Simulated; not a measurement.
The plutonium ion Pu¹⁶⁺ in the configuration [Xe] 4f14 5d9 6s1 (high spin). Level of theory: scalar-relativistic Kohn-Sham, PBE, spin-polarised, spherical densities, finite nucleus. Computed with the in-house radial solver.

```
Z 94
configuration [Xe] 4f14 5d9 6s1
relativity scalar-relativistic
functional pbe,pbe
spin polarised
nucleus finite rms 5.8948 fm
c 137.035999084
```

Wanted: the number of electrons inside radius r (solid) and the radial density 4πr²ρ (dashed).

The count levels off at 78 electrons. Half of them lie within 0.276 bohr, 90 % within 0.791 bohr and 99 % within 1.30 bohr. The radial density has minima at 0.0167, 0.0726 and 0.202 bohr, where the count stands at 1.8, 10.8 and 30.1; these part the shells that the density resolves.

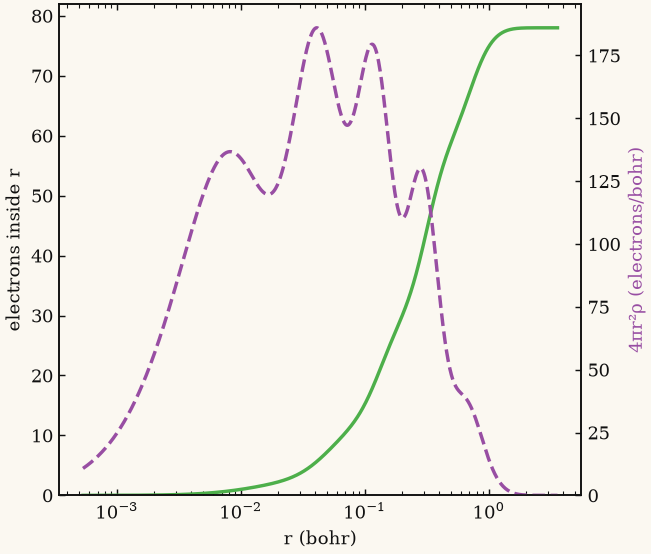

Time and hardware: the run behind this took 0.4 s of wall time on one thread (processor not recorded).
